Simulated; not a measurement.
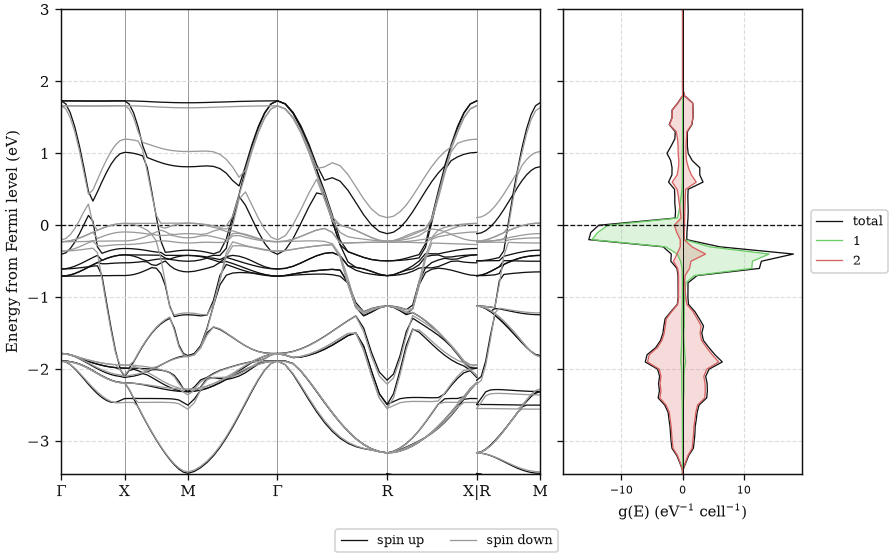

Band structure and density of states. Energies are counted from the Fermi level. The partial curves are projected on Löwdin-orthogonalised atomic shells. Spin-down states are drawn negative.

Calculation on PtBr₄, space group Pm-3m (No. 221), 5 atoms in the cell; a = 5.43 Å, b = 5.43 Å, c = 5.43 Å, α = 90.00°, β = 90.00°, γ = 90.00°.

Method: DFT PBE, scalar-relativistic, plane waves, PAW, spin-polarised, 8×8×8 k mesh, 420 eV cutoff, Gaussian smearing of 0.1 eV.

Q: The numbered curves are projections. Which is which? The candidates: Br 4p, Pt 5d.

A: 1 is Pt 5d; 2 is Br 4p.

Q: Does this material conduct, going by its bands?

A: A metal: bands cross the Fermi level along this path.

The structure is an invented one, so it need not be a known or stable phase. Spin-orbit coupling is left out, which matters for Pt.

Run time: the run behind this (5 atoms in its input, 3 SCF iterations) took 88 s of wall time on one thread of Arm Neoverse V2, with a peak memory of 0.66 GiB. The host was shared, and the program was a development build.
